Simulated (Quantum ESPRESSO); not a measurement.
# Neighbours in InGa₃N₄, shell by shell

InGa₃N₄, cubic, space group P4̄3m (No. 215), with a = 4.614 Å. This is the relaxed structure, by PBEsol in Quantum ESPRESSO.

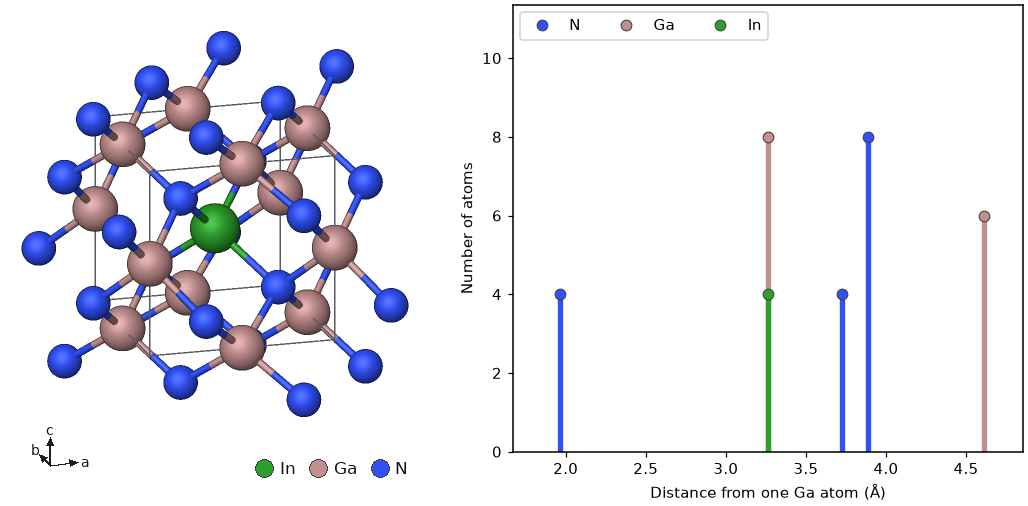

Counting outward from one Ga, the atoms come in shells: 4 N at 1.96 Å, 8 Ga at 3.26 Å, 4 In at 3.26 Å and 4 N at 3.73 Å. A pair distribution function has its peaks at these distances, each broadened by the atoms' motion. The nearest other Ga atoms lie 3.26 Å away, 1.66 times as far as the first shell.

```
distance (Å)  element  atoms
       1.963        N      4
       3.262       Ga      8
       3.262       In      4
       3.728        N      4
       3.885        N      8
       4.614       Ga      6
```

The structure was constructed for the calculation and doesn't come from an experiment.

The run (Quantum ESPRESSO's pw.x, cell relaxation, PBEsol, InGa3N4, 8 atoms, k-mesh 6×6×6, cutoff 45 Ry) took 2.2 min on 4 MPI ranks of Arm Neoverse V2, shared host.

[This study's Quantum ESPRESSO runs used version 7.5.]
